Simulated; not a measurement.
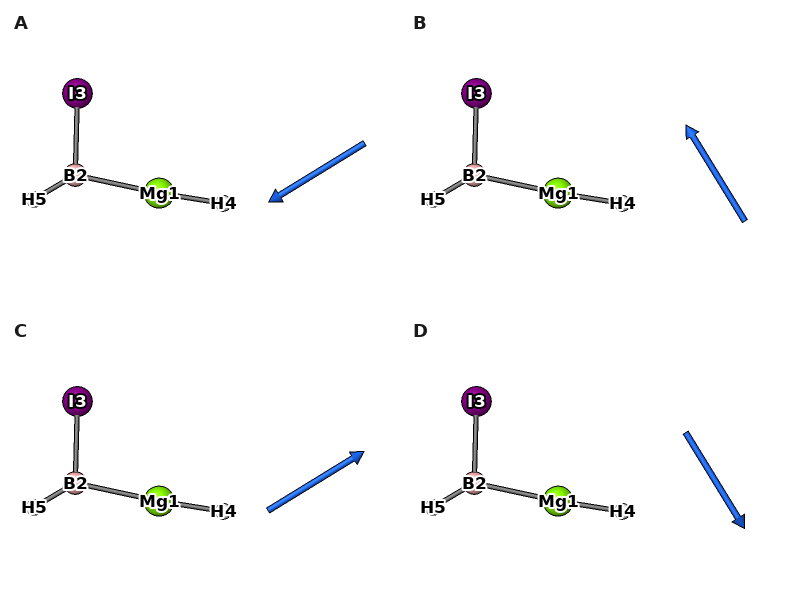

The same molecule four times, each with an arrow. Geometry: moved along internal coordinates away from the minimum. Level of theory: RKS PBE-D4/def2-TZVPP, core potentials on I.

Which arrow points along the dipole moment, from the negative to the positive end?

A. The dipole moment is 0.72 D; it points from the side of H4 to the side of H5 (the outermost atoms at the two ends).

The run behind this (5 atoms in its input) took 3.9 s on 2 threads (processor not recorded). The program was a development build.
